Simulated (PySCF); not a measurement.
# B2O3 (boron oxide): levels of theory compared

Wanted: a comparison of 6 runs (CAM-B3LYP/6-311+G**, PBE/6-311+G**, PBE0/6-311+G**, SVWN5/6-311+G**, TPSS/6-311+G**, SCS-MP2/6-311+G**) of B2O3 (boron oxide). Input form: a Python script.

The calculation is run with PySCF 2.14.0.

1 further run of the same task is left out (set aside as unsound or not needed).

### Step 1. The structure to begin with

B2O3: 5 atoms, total charge 0, spin state singlet. As SMILES, `O=BOB=O`. The shape is that of a GFN2-xTB optimisation.

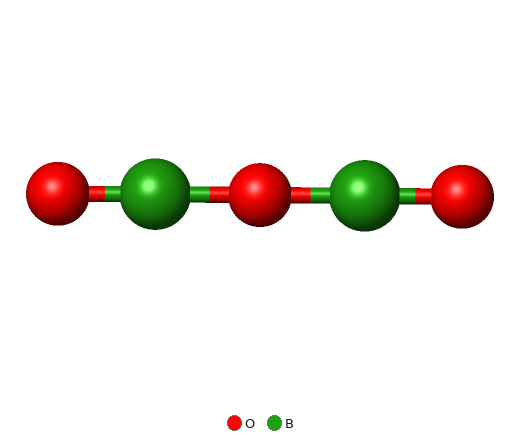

The structure, seen from a chosen angle (oxygen red, boron green).

### Step 2. A single-point energy at CAM-B3LYP/6-311+G(d,p) (run 1)

File run.py:

```python
from pyscf import gto, dft

mol = gto.Mole()
mol.atom = '''
O     -0.951530     0.213240    -2.280750
B     -0.493950     0.113000    -1.181890
O     -0.000100     0.000590     0.000160
B      0.493420    -0.108740     1.182470
O      0.952160    -0.218090     2.280010
'''
mol.basis = '6-311+g**'
mol.verbose = 3
mol.max_memory = 1860
mol.charge = 0
mol.build()

myscf = dft.RKS(mol)
myscf.xc = 'cam-b3lyp'
myscf.grids.level = 5
myscf.conv_tol = 1e-10
myscf.kernel()
if not myscf.converged:
    myscf = myscf.newton().run(myscf.mo_coeff, myscf.mo_occ)

e_tot = myscf.e_tot
print('E(%s) = %.9f' % ('CAM-B3LYP', e_tot))
```

Started as:

```bash
OMP_NUM_THREADS=1 python run.py
```

The log of the run:

```text
converged SCF energy = -275.519469155545
E(CAM-B3LYP) = -275.519469156
```

Run time: 47 s. Hardware: 1 thread of Intel Xeon at 2.70GHz, shared host; peak memory 0.57 GiB.

### Step 3. A single-point energy at PBE/6-311+G(d,p) (run 2)

File input.xyz:

```xyz
5

O     -0.951530     0.213240    -2.280750
B     -0.493950     0.113000    -1.181890
O     -0.000100     0.000590     0.000160
B      0.493420    -0.108740     1.182470
O      0.952160    -0.218090     2.280010
```

File run.py:

```python
from pyscf import gto, dft

molecule = gto.M(
    atom='input.xyz',
    basis='6-311+g**',
    max_memory=1860,
    verbose=3,
)

mf = dft.RKS(molecule, xc='pbe')
mf.grids.level = 5
mf.conv_tol = 1e-10
mf.kernel()
if not mf.converged:
    mf = mf.newton().run(mf.mo_coeff, mf.mo_occ)

e_tot = mf.e_tot
print('E = %.10f Eh' % e_tot)
```

Started as:

```bash
OMP_NUM_THREADS=1 python run.py
```

The log of the run:

```text
converged SCF energy = -275.305234529815
E = -275.3052345298 Eh
```

Run time: 26 s. Hardware: 1 thread of Intel Xeon at 2.70GHz, shared host; peak memory 0.57 GiB.

Runs 3 to 5 aren't shown in full; the table further down has their settings and results.

### Step 4. The energy at SCS-MP2/6-311+G(d,p) (run 6)

File input.py:

```python
from pyscf import gto, scf, mp

mol = gto.M(
    atom='''
O     -0.951530     0.213240    -2.280750
B     -0.493950     0.113000    -1.181890
O     -0.000100     0.000590     0.000160
B      0.493420    -0.108740     1.182470
O      0.952160    -0.218090     2.280010
''',
    spin=0,
    charge=0,
    max_memory=1860,
    basis='6-311+g**',
    verbose=3,
)

calc0 = scf.RHF(mol)
calc0.conv_tol = 1e-10
calc0.kernel()
if not calc0.converged:
    calc0 = calc0.newton().run(calc0.mo_coeff, calc0.mo_occ)

pt = mp.MP2(calc0, frozen=5).run()
e_tot = calc0.e_tot + 1.2 * pt.e_corr_os + pt.e_corr_ss / 3
print('E(%s) = %.9f' % ('SCS-MP2', e_tot))
```

Started as:

```bash
OMP_NUM_THREADS=1 python input.py
```

The log of the run:

```text
converged SCF energy = -274.208965456772
E(RMP2) = -274.942116675183  E_corr = -0.733151218411086
E(SCS-RMP2) = -274.913470222221  E_corr = -0.704504765449637
E(SCS-MP2) = -274.913470222
```

Run time: 5.1 s. Hardware: 1 thread of Intel Xeon at 2.70GHz, shared host; peak memory 0.32 GiB.

### Step 5. All runs side by side

```tsv
run	level	integration grid	frozen core orbitals	energy (Eh)	dipole moment (D) of the reference	HOMO energy (eV)	LUMO energy (eV)	wall time
1	CAM-B3LYP/6-311+G**	5	–	-275.519469	0.03	-11.70	-0.66	47 s
2	PBE/6-311+G**	5	–	-275.305235	0.02	-8.65	-2.02	26 s
3	PBE0/6-311+G**	5	–	-275.300415	0.03	-10.22	-1.30	25 s
4	SVWN5/6-311+G**	5	–	-273.488484	0.03	-8.90	-2.13	13 s
5	TPSS/6-311+G**	5	–	-275.643963	0.03	-8.70	-1.87	47 s
6	SCS-MP2/6-311+G**	–	5	-274.913470	0.03	-14.13	0.56	5.1 s
```

### Step 6. Results

| quantity | value |
| --- | --- |
| run 6: total energy | -274.91347 Eh |
| run 6: dipole moment (Hartree–Fock density) | 0.03 D |
| run 6: HOMO energy (Hartree–Fock orbitals) | -14.13 eV |
| run 6: LUMO energy (Hartree–Fock orbitals) | 0.56 eV |
| run 6: HOMO–LUMO gap (Hartree–Fock orbitals) | 14.69 eV |
| run 6: correlation energy (5 core orbitals frozen) | -704.5 mEh |

**Reading.** Over runs 1, 2, 3, 4, 5 the HOMO–LUMO gap runs from 6.63 eV (PBE/6-311+G**) to 11.03 eV (CAM-B3LYP/6-311+G**). Totals of different functionals can't be ranked against each other. All runs together took 2.7 min, the longest 47 s.
